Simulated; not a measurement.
# MoS₂: single-point calculation

MoS₂ (slab, 6 atoms in the cell), computed with DFT, PBE, dispersion d3bj, paw_fr, spin-orbit coupling, PAW set soft_1.

The run did not end well. Figures and captions count atoms from 1; the log counts them from 0 in places.

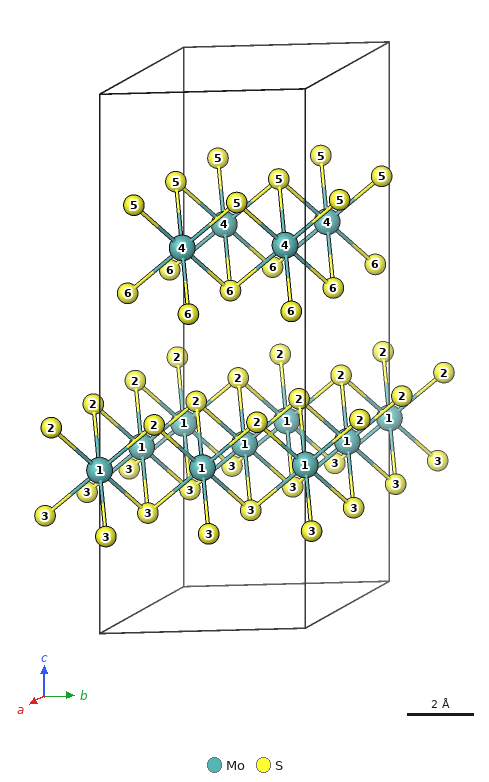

Figure 1. The structure (ball-and-stick view of the 2 × 2 repeat of the cell, with the vacuum cut short, seen slightly off an axis; bonded neighbours outside the cell are drawn too; atoms are numbered from 1 in the order of the input).

### What the run reported

```csv
quantity,value
outcome,stopped at the time limit
hardware,"1 thread of AMD EPYC (Zen 3), 32 GiB of memory available, shared host"
wall time,3.2 min
peak memory,1.6 GiB
```

### Diagnosis

Settings chosen away from the usual ones: scf.convergence.dr2_threshold set to 1e-08; hamiltonian.pseudopotentials set to {"kind": "paw_fr"}; magnetization set to {"noncollinear": true, "spin_orbit": true}. The run was cut off by its time limit, so the output is incomplete.

### Input
```yaml
crystal:
  lattice:
    - [3.1348192578, 0.0, 0.0]
    - [-1.5674096289, 2.7148331136, 0.0]
    - [0.0, 0.0, 23.9379460461]
  atoms:
    - { symbol: Mo, position: [0.0, 0.0, 0.2552218348] }
    - { symbol: S, position: [0.3333333333, 0.6666666667, 0.3224576164] }
    - { symbol: S, position: [0.6666666667, 0.3333333333, 0.1879860532] }
    - { symbol: Mo, position: [-0.3333333333, 0.6666666667, 0.533398292] }
    - { symbol: S, position: [0.0, 1.3333333333, 0.6006340736] }
    - { symbol: S, position: [0.3333333333, 1.0, 0.4661625104] }
basis:
  ecutwfc: 420
kpoints:
  mp_grid: { grid: [12, 12, 1] }
hamiltonian:
  xc: pbe
  pseudopotentials: { kind: paw_fr, paw: { folder: soft_1 } }
  dispersion: d3bj
scf:
  occupations: { method: gaussian, width: 0.1 }
  convergence: { dr2_threshold: 1.0e-08 }
output:
  forces: true
  eigenvalues: true
efield:
  axis: 3
  dipole_correction: true
  ramp_width: 0.04
magnetization:
  noncollinear: true
  spin_orbit: true
```

Launch command:
```bash
dft run input.yaml --threads 1 --pin off --max-ram 3072MiB --backend cpu --events-out ev --progress --plain --runs-dir out
```

### What the program printed
```
Engine: dft, x86_64-unknown-linux-gnu
Pseudopotentials: kind: paw_fr
Pseudopotential: Mo, paw, valence charge 14, recommended cutoff 420 eV (normal), [file]
Pseudopotential: S, paw, valence charge 6, recommended cutoff 420 eV (normal), [file]
Functional definition: PBE
  parameter kappa = 0.804
  parameter beta = 0.06672455060314922
  exchange = pbe_x(kappa = kappa, mu = beta*pi^2/3)
  correlation = pbe_c(beta = beta)
non-collinear run that drives no moment, with spin-orbit: no starting moment large enough to seed its density (crystal.atoms[].spin), no starting occupations that ask for one, no magnetisation constraint and no magnetic field, so the semilocal B_xc is pinned to zero
Crystal: 6 atoms, lattice volume = 203.724 Å³
Basis set: ecut = 420 eV, 3957 PW (Γ), exchange–correlation on 48×48×324 points (8 copies of the dense FFT grid, shifted against one another)
Bands: 64, of which v1, the nominal top of the filled ones, is band 52 counted from 1 (51 counted from 0)
Symmetry: 1 space group operations + 1 with time reversal
k-points: 74 of 144 (time reversal used)
Projection manifold: j_resolved (fully-relativistic pseudo-atomic orbitals)
Non-local potential: Mo, projectors of the file, resolved by j, l = 0: 3, l = 1: 4, l = 2: 4, l = 3: 2
Non-local potential: S, projectors of the file, resolved by j, l = 0: 2, l = 1: 4, l = 2: 2
PAW form: soft (Blöchl's): semilocal exchange-correlation on the pseudo side does not see the compensation charge
PAW one-centre angular grid: Mo, 590 points (default); XC on 64 Gauss nodes
PAW one-centre angular grid: S, 110 points (default); XC on 64 Gauss nodes
Initial density: superposition of atomic densities (neutral atoms: chi_scale 0, normalization atom)
Initial wavefunctions: pseudopotential atomic-orbital guess
Functional: x = pbe(κ = 0.804, μ = 0.2195149727645171), c = pbe(β = 0.06672455060314922)
SCF iter   1: F=—  HF=-13531.586871 eV  |F-HF|=—  |Δ(HF+E_count)|=         —  Δρ=6.60e-2  dr2=1.51e1  dr2_m=0.00e0 (ungated)  ethr=3.10e-3  |M|=0.00e0 ∫|m|=0.00e0 μB  |m|>n=0.0e0 m-floor=0.0e0 τ_xc=0.0e0  β_m=1.00  p=0.000 e·Å  D=4.09e-7 V/Å  ΔV_dip=-0.00 eV  dr2_dipole=4.51e-6  V_vac-E_F(+/−)=5.44/5.44 eV  ⟨swp⟩=8.6  Hψ=28046  notcnv=0
efield: sawtooth ramp at fractional position 0.8743 (placed from the atoms, in the widest stretch of the axis that holds none; the zero of the levels goes with the place), width 0.0400; the density the first Hamiltonian is built on has a dipole p = 0.000 e·Å; the dipole correction subtracts the counter field D = 4.09e-7 V/Å, which shifts the + side's vacuum level by -0.00 eV against the − side's; the planar-averaged density in the ramp window peaks in size at 9.1e-7 e/Å³
preconditioner: auto → LDOS  [metal: Δε(μ)=0.007 eV  Ē_g=8.293 eV  σ=0.100 eV  W_gap=0.04  n_scr=16 (ndim 8)  ℏωp=15.6 eV  f_vac=0.444  D(μ)=3.53/eV (n_scr^D=12)  β→1.0]
spin=Noncollinear: LDOS preconditioning applied to the charge; magnetization (m_x, m_y, m_z) channels mix plain (no charge-response kernel on spin).
SCF iter   2: F=—  HF=-13529.185752 eV  |F-HF|=—  |Δ(HF+E_count)|=    2.40e0  Δρ=3.68e-2  dr2=2.74e0  dr2_m=0.00e0 (ungated)  ethr=3.10e-3  |M|=0.00e0 ∫|m|=0.00e0 μB  |m|>n=0.0e0 m-floor=0.0e0 τ_xc=0.0e0  β_m=0.83  p=-0.001 e·Å  D=-5.30e-4 V/Å  ΔV_dip=0.01 eV  dr2_dipole=9.05e-6  V_vac-E_F(+/−)=4.70/4.69 eV  ⟨swp⟩=3.9  Hψ=12982  notcnv=0  defer=298
SCF iter   3: F=—  HF=-13528.575945 eV  |F-HF|=—  |Δ(HF+E_count)|=   6.10e-1  Δρ=9.05e-3  dr2=2.16e-1  dr2_m=0.00e0 (ungated)  ethr=3.10e-3  |M|=0.00e0 ∫|m|=0.00e0 μB  |m|>n=0.0e0 m-floor=0.0e0 τ_xc=0.0e0  β_m=0.75  p=0.000 e·Å  D=2.32e-4 V/Å  ΔV_dip=-0.01 eV  dr2_dipole=8.63e-5  V_vac-E_F(+/−)=5.25/5.25 eV  ⟨swp⟩=3.6  Hψ=12557  notcnv=0  defer=310
SCF iter   4: F=—  HF=-13528.511983 eV  |F-HF|=—  |Δ(HF+E_count)|=   6.40e-2  Δρ=1.64e-3  dr2=6.26e-3  dr2_m=0.00e0 (ungated)  ethr=4.16e-4  |M|=0.00e0 ∫|m|=0.00e0 μB  |m|>n=0.0e0 m-floor=0.0e0 τ_xc=0.0e0  β_m=0.81  p=-0.000 e·Å  D=-1.30e-4 V/Å  ΔV_dip=0.00 eV  dr2_dipole=2.96e-5  V_vac-E_F(+/−)=5.11/5.11 eV  ⟨swp⟩=2.6  Hψ=9068  notcnv=0  defer=310
SCF iter   5: F=—  HF=-13528.512206 eV  |F-HF|=—  |Δ(HF+E_count)|=   2.23e-4  Δρ=2.96e-4  dr2=2.03e-4  dr2_m=0.00e0 (ungated)  ethr=1.20e-5  |M|=0.00e0 ∫|m|=0.00e0 μB  |m|>n=0.0e0 m-floor=0.0e0 τ_xc=0.0e0  β_m=0.80  p=0.000 e·Å  D=6.68e-5 V/Å  ΔV_dip=-0.00 eV  dr2_dipole=4.65e-6  V_vac-E_F(+/−)=5.10/5.10 eV  ⟨swp⟩=2.5  Hψ=8479  notcnv=0  defer=310
SCF iter   6: F=—  HF=-13528.512273 eV  |F-HF|=—  |Δ(HF+E_count)|=   6.64e-5  Δρ=6.98e-5  dr2=6.25e-6  dr2_m=0.00e0 (ungated)  ethr=3.89e-7  |M|=0.00e0 ∫|m|=0.00e0 μB  |m|>n=0.0e0 m-floor=0.0e0 τ_xc=0.0e0  β_m=0.83  p=-0.000 e·Å  D=-2.58e-5 V/Å  ΔV_dip=0.00 eV  dr2_dipole=1.45e-7  V_vac-E_F(+/−)=5.10/5.10 eV  ⟨swp⟩=2.7  Hψ=9361  notcnv=0  defer=310
SCF iter   7: F=—  HF=-13528.512282 eV  |F-HF|=—  |Δ(HF+E_count)|=   8.87e-6  Δρ=1.53e-5  dr2=5.28e-7  dr2_m=0.00e0 (ungated)  ethr=1.20e-8  |M|=0.00e0 ∫|m|=0.00e0 μB  |m|>n=0.0e0 m-floor=0.0e0 τ_xc=0.0e0  β_m=0.83  p=0.000 e·Å  D=1.64e-5 V/Å  ΔV_dip=-0.00 eV  dr2_dipole=6.25e-10  V_vac-E_F(+/−)=5.10/5.10 eV  ⟨swp⟩=2.7  Hψ=9594  notcnv=0  defer=310
SCF iter   8: F=—  HF=-13528.512282 eV  |F-HF|=—  |Δ(HF+E_count)|=   1.48e-7  Δρ=4.75e-6  dr2=7.02e-8  dr2_m=0.00e0 (ungated)  ethr=1.02e-9  |M|=0.00e0 ∫|m|=0.00e0 μB  |m|>n=0.0e0 m-floor=0.0e0 τ_xc=0.0e0  β_m=0.71  p=-0.000 e·Å  D=-7.02e-6 V/Å  ΔV_dip=0.00 eV  dr2_dipole=5.36e-10  V_vac-E_F(+/−)=5.10/5.10 eV  ⟨swp⟩=2.4  Hψ=9061  notcnv=0  defer=310
```

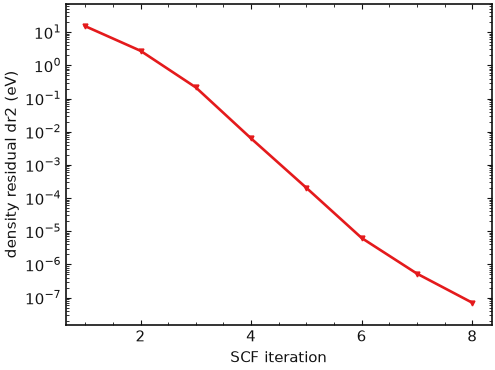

Figure 2. Convergence of the self-consistent field: density residual dr2 against the SCF iteration. The run ended after 8 iterations.
